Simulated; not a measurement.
# Ge4RuC3: a trial structure relaxed

Aim: relax Ge4RuC3 from this start, VCu3S4 type (P-43m, No. 215), and see where it ends.

Computed with an electronic-structure code (DFT PBE, scalar-relativistic, plane waves, PAW, unless a step's input says otherwise).

### 1 Starting point

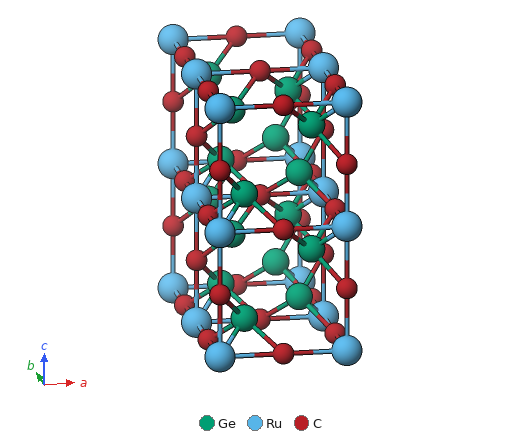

The starting structure, seen slightly off an axis (germanium teal, ruthenium blue, carbon red). 1×2×2 cells are drawn. Atoms on the faces are drawn again on the opposite ones.

As a file:

```cif
data_structure
_symmetry_space_group_name_H-M 'P-43m'
_symmetry_Int_Tables_number 215
_cell_length_a 4.9673
_cell_length_b 4.9673
_cell_length_c 4.9673
_cell_angle_alpha 90.000
_cell_angle_beta 90.000
_cell_angle_gamma 90.000
_cell_volume 122.57
loop_
_atom_site_label
_atom_site_type_symbol
_atom_site_symmetry_multiplicity
_atom_site_Wyckoff_symbol
_atom_site_fract_x
_atom_site_fract_y
_atom_site_fract_z
_atom_site_occupancy
Ge1 Ge 4 e 0.23500 0.23500 0.23500 1
Ru1 Ru 1 a 0.00000 0.00000 0.00000 1
C1 C 3 d 0.50000 0.00000 0.00000 1
```

### 2 Probe: one point at the start

Input file input.yaml:

```yaml
crystal:
  lattice:
    - [4.9673483815, 0.0, 0.0]
    - [0.0, 4.9673483815, 0.0]
    - [0.0, 0.0, 4.9673483815]
  atoms:
    - { symbol: Ge, position: [0.235, 0.235, 0.235] }
    - { symbol: Ge, position: [0.235, 0.765, 0.765] }
    - { symbol: Ge, position: [0.765, 0.765, 0.235] }
    - { symbol: Ge, position: [0.765, 0.235, 0.765] }
    - { symbol: Ru, position: [0.0, 0.0, 0.0] }
    - { symbol: C, position: [0.5, 0.0, 0.0] }
    - { symbol: C, position: [0.0, 0.5, 0.0] }
    - { symbol: C, position: [0.0, 0.0, 0.5] }
basis:
  ecutwfc: 420
kpoints:
  mp_grid: { grid: [4, 4, 4] }
hamiltonian:
  xc: pbe
scf:
  occupations: { method: gaussian, width: 0.1 }
  lower_state_search: "off"
output:
  forces: true
  stress: true
  eigenvalues: true
```

Started as:

```sh
dft run input.yaml --threads 1 --pin off --max-ram 2560MiB --backend cpu --events-out ev --progress --plain --runs-dir out
```

Log, cut to the lines that bear on the results:

```text
Warning: RAYON_NUM_THREADS=1 ignored (pool sized by the plan → 1); use --threads N
[...]
Pseudopotentials: kind: paw
Pseudopotential: Ge, paw, valence charge 14, recommended cutoff 420 eV (normal), Ge.paw
Pseudopotential: Ru, paw, valence charge 16, recommended cutoff 420 eV (normal), Ru.paw
Pseudopotential: C, paw, valence charge 4, recommended cutoff 420 eV (normal), C.paw
Functional definition: PBE
[...]
Crystal: 8 atoms, lattice volume = 122.567 Å³
Basis set: ecut = 420 eV, 2373 PW (Γ), exchange–correlation on 72×72×72 points (8 copies of the dense FFT grid, shifted against one another)
Bands: 51, of which v1, the nominal top of the filled ones, is band 42 counted from 1 (41 counted from 0)
Symmetry: 24 space group operations
[...]
Entropy (-TS):   -0.033697 eV (-4.212 meV/atom)
Fermi energy:    10.754664 eV
[...]
--- Forces (eV/Å), atoms counted from 1 ---
  atom   1  Ge     5.81866348     5.81866348     5.81866348
  atom   2  Ge     5.81866348    -5.81866348    -5.81866348
  atom   3  Ge    -5.81866348    -5.81866348     5.81866348
  atom   4  Ge    -5.81866348     5.81866348    -5.81866348
  atom   5  Ru    -0.00000000     0.00000000     0.00000000
  atom   6  C      0.00000000    -0.00000000     0.00000000
  atom   7  C      0.00000000     0.00000000    -0.00000000
  atom   8  C      0.00000000    -0.00000000    -0.00000000
[...]
--- Stress (GPa, compression-positive) ---
       31.182646      -0.000000       0.000000
        0.000000      31.182646       0.000000
        0.000000       0.000000      31.182646
  P = ⅓ Tr σ = 31.1826 GPa (311.826 kbar)
--- Band table (eV; the first three rows and the last of 10) ---
[...]
```

It took 7.1 s on 1 thread of Arm Neoverse V1, shared host; peak memory 0.36 GiB.

The probe gives pressure 31.2 GPa, largest force 10.08 eV/Å, gap on this mesh none (metal). With stress or forces this large, a rough relaxation on a coarse mesh goes ahead of the careful one.

(Continued in part 2 of 3.)
